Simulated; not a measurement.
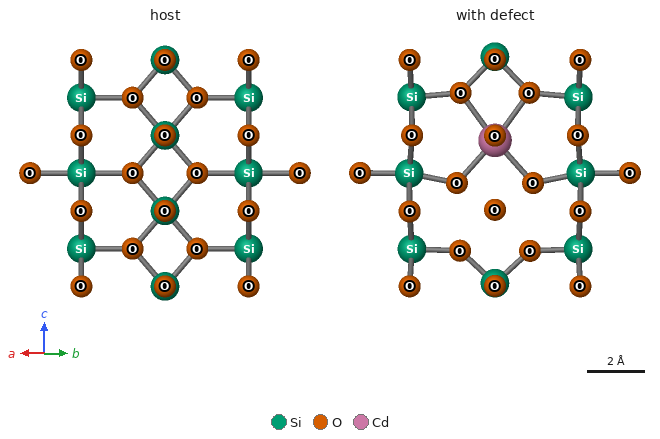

Left: perfect SiO$_{2}$. Right: the same region with a pair of point defects, after relaxing the atoms in a supercell of 72 sites. The picture is a ball-and-stick view of the atoms within 5.4 Å of one point, in a slice 4.2 Å thick across the line of sight, seen along [110].

The calculation used an electronic-structure code, DFT, PBEsol, PAW, plane waves. (plane-wave cutoff 420 eV; k-point mesh 1 × 1 × 1; mesh shifted by (0.25, 0.25, 0.25); collinear spin) Fermi-Dirac smearing of 0.01 eV. The axes drawn are those of the host's conventional cell.

Which defect is it?

Answer. A silicon atom is replaced by cadmium and a silicon atom is taken out (a vacancy), the two sites 2.7 Å apart.

The charge state of the cell is 0.

How does the lattice respond?

Answer. In the host the Si atom has 6 O at 1.77 to 1.82 Å; the Cd atom ends with 6 O at 2.00 to 2.08 Å. Around the empty Si site the host had 6 O at 1.77 to 1.82 Å; after relaxation the nearest atoms are 6 O at 1.67 to 1.91 Å. Of the host's atoms, an oxygen atom moves furthest from its site, by 0.41 Å. The Cd atom itself moves about 0.18 Å from where it was put, the exact value depending on how a shift of the host is counted. The cell's net moment is 2.00 μB.

Limits of the set-up: the periodic images lie only 8.0 Å apart, so the values are limited by the cell's size.

Timing: the PBEsol relaxation behind this (71 atoms in its input) took 8.5 s (wall time) on one NVIDIA GB200 GPU, with 8 threads of Arm Neoverse V2. The command was `dft run in.yaml --threads 8 --pin off --max-ram 118750MiB --runs-dir r --events-out ev --progress --plain --backend cuda --devices 0, --max-vram 170GiB`. The machine was shared, and the program was a development build.
